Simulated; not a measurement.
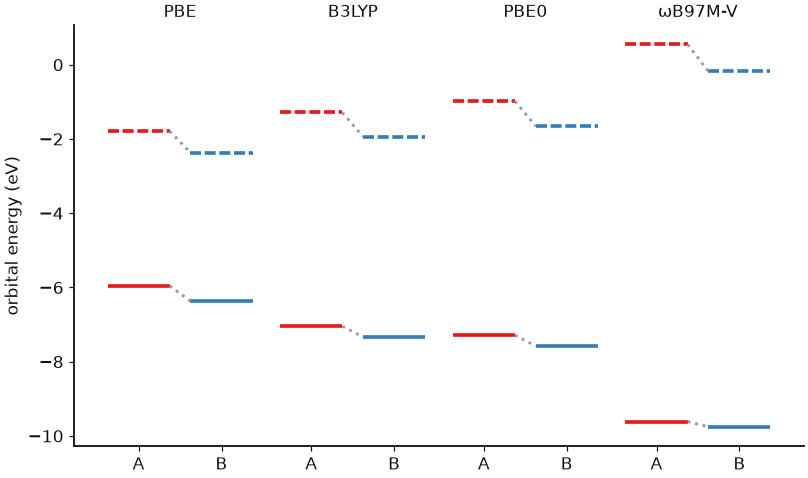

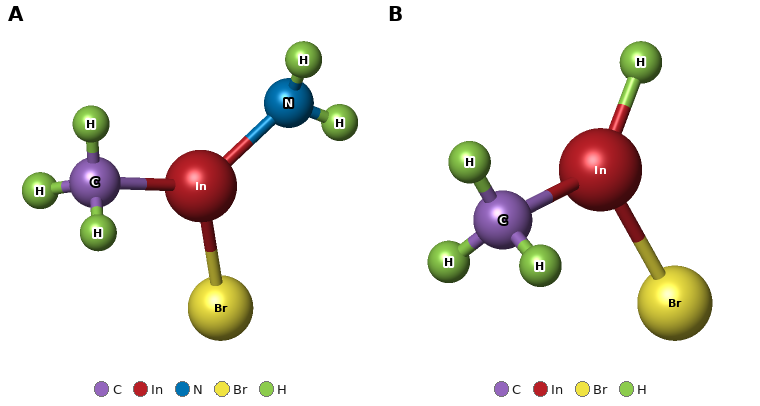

One change: A, CH₅BrInN (SMILES [CH3][In]([NH2])[Br]), becomes B, CH₄BrIn (SMILES [CH3][InH][Br]). NH₂ on In is replaced by H. HOMO (solid) and LUMO (dashed) computed in def2-TZVPP at PBE0-D4/def2-TZVP geometries, both minima by their frequencies, gas phase. Empty levels above zero depend strongly on the basis.

Question: What does the change do to HOMO and LUMO?

Answer: PBE: the HOMO falls by 0.41 eV, the LUMO falls by 0.58 eV, and the separation goes from 4.17 to 4.00 eV. B3LYP: the HOMO falls by 0.29 eV, the LUMO falls by 0.65 eV, and the separation goes from 5.76 to 5.40 eV. PBE0: the HOMO falls by 0.29 eV, the LUMO falls by 0.67 eV, and the separation goes from 6.30 to 5.92 eV. ωB97M-V: the HOMO falls by 0.14 eV, the LUMO falls by 0.73 eV, and the separation goes from 10.16 to 9.58 eV.

Question: Do the functionals agree on the effect?

Answer: They agree on the direction for both levels; the HOMO shift lies between −0.41 and −0.14 eV and the LUMO shift between −0.73 and −0.58 eV, while the separations themselves differ by up to 6.0 eV between functionals.

Note: core potentials past krypton; spin-orbit coupling is left out, and with In it can shift these values.
